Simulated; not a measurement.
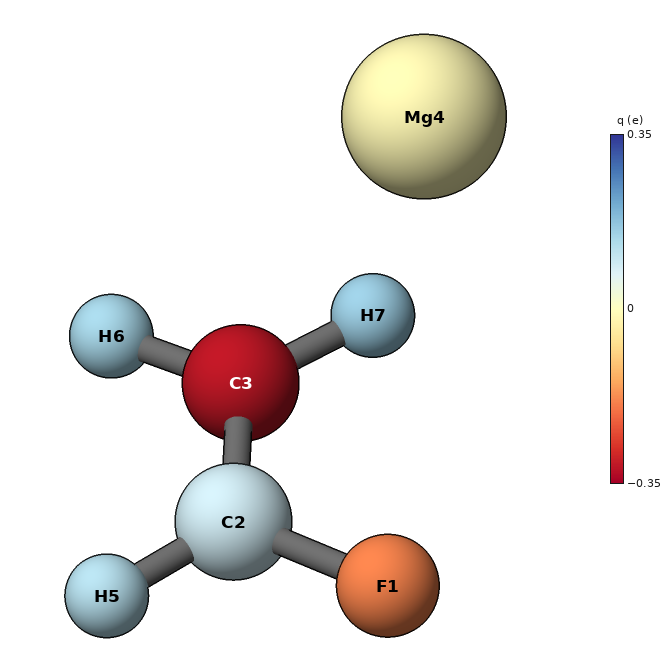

Atoms are coloured by their Mulliken charges. Computed geometry: PBE0-D4/def2-TZVP optimisation. No frequency run is at hand to confirm it as a minimum. Level of theory: RKS PBE0-D4/def2-TZVP.

List the Mulliken charges.

| atom | value (e) |
| --- | --- |
| F1 | −0.18 |
| C2 | 0.09 |
| C3 | −0.31 |
| Mg4 | −0.01 |
| H5 | 0.12 |
| H6 | 0.14 |
| H7 | 0.16 |

Mulliken values depend strongly on the basis set and can even reverse the polarity of a bond.

Timing: the PBE0-D4/def2-TZVP relaxation behind this (7 atoms in its input) took 43 s of wall time on 2 threads of Arm Neoverse V2. The host was shared with other jobs. The program was a development build.
